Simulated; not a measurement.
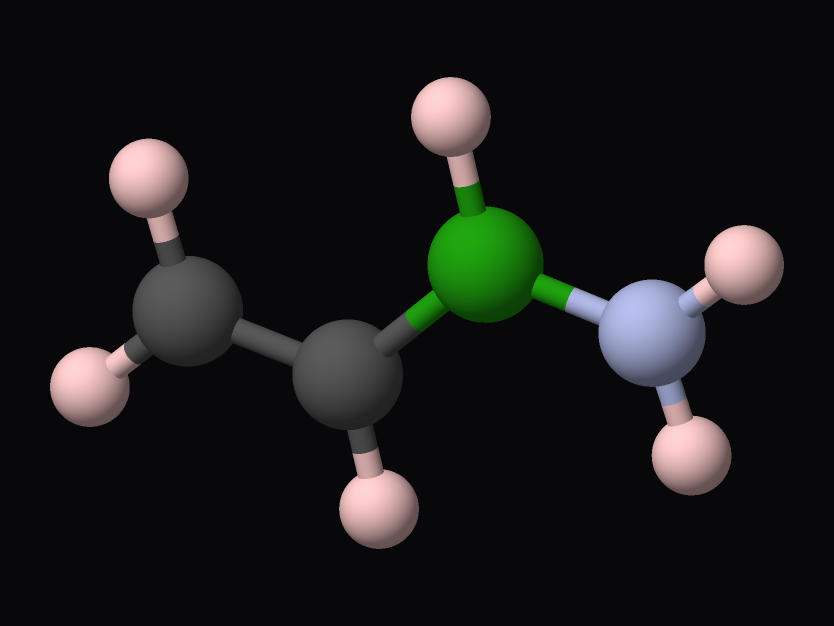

A ball-and-stick model of a molecule. Every bond is drawn as one stick, whatever its order. Colours: carbon dark grey, boron green, nitrogen light blue, hydrogen pink.

The computed structure is the end point of a PBE0-D4/def2-TZVP optimisation. No frequency run is at hand to confirm it as a minimum.

Description:

Formula C2H6BN. This geometry has Cs symmetry. All atoms lie on one plane. Coordination: 2 C trigonal planar; 1 B trigonal planar; 1 N trigonal planar.

The PBE0-D4/def2-TZVP run behind this (10 atoms in its input) took 23 s of wall time on 2 threads of Intel Xeon Platinum 8375C. The host was shared, so the time is rough. The program was a development build.
